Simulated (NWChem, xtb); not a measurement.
**How methods differ on C2H2BF (SMILES C#CBF)**

C2H2BF: 6 atoms, total charge 0, spin state singlet. SMILES: `C#CBF`. The coordinates come from a PBE0-D4/def2-TZVP relaxation.

Quantity: the mean polarisability, in bohr³. The values are calculated.

| level | kind | program | value (bohr³) | CPU time |
| --- | --- | --- | --- | --- |
| GFN2-xTB | semi-empirical | xtb | 35.2 | — |
| GFN0-xTB | semi-empirical | xtb | 36.4 | — |
| PBE0/6-311++G(2d,2p) | global hybrid | NWChem | 35.0 | 60 s |
| PBE0/6-311+G** | global hybrid | NWChem | 33.1 | 33 s |
| PBE0/6-31G* (spherical functions) | global hybrid | NWChem | 27.5 | 11 s |
| PBE0/6-31+G* (spherical functions) | global hybrid | NWChem | 32.5 | 19 s |
| PBE0/6-31++G** (spherical functions) | global hybrid | NWChem | 32.8 | 23 s |

The values span 27.5 to 36.4 bohr³. CPU times are rough (shared hosts, several kinds of processor): they show what a rung costs within a factor of a few.

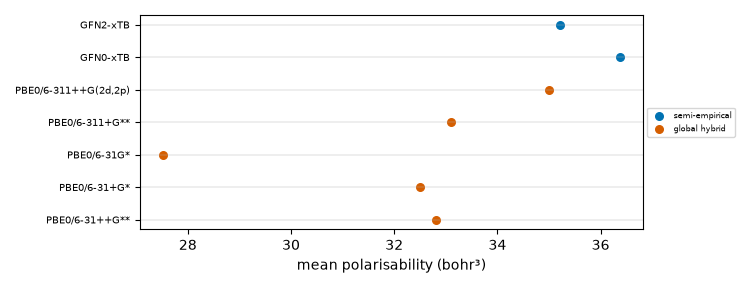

The values of the table, level by level.

Hardware for the timed runs behind this: one thread of AMD EPYC 9R45 (Zen 5). The machines were shared with other jobs.
